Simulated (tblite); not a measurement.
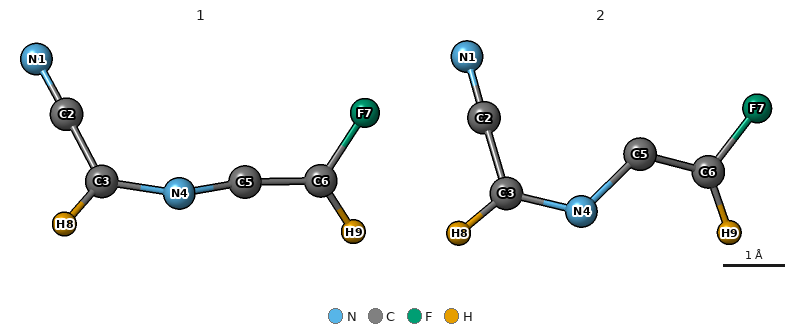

Two geometries of C4H2FN2 (multiplicity 2), drawn at one scale. One is the start of a relaxation, the other its converged end. Style: ball-and-stick. Shown at a tilt.

All numbers below come from tblite 0.8.0, GFN2-xTB geometry optimisation, gas phase. 

### Which geometry has the lower energy?

Structure 1 is the relaxed one. The largest move after the best rigid fit is that of C5, 0.52 Å. Largest moves by element: C 0.52 Å, N 0.51 Å, H 0.44 Å, F 0.40 Å. Near-neighbour distances that change, for instance: N4–C5 1.425 → 1.211 Å, C2–C3 1.452 → 1.388 Å, C6–F7 1.376 → 1.350 Å, C3–N4 1.293 → 1.306 Å. Among the angles between lasting bonds that change: N4–C5–C6 124.7° → 168.8°, C3–N4–C5 118.2° → 149.0°, N4–C3–H8 122.6° → 117.1°. Among other motions, groups turn about C3–N4 by about 25°. After 63 geometry steps the energy has fallen by 1.165 eV.

The GFN2-xTB geometry optimisation behind this (9 atoms in its input) took 0.21 s of wall time on one thread of Arm Neoverse V2, with a peak memory of 0.18 GiB. The host was shared with other jobs.
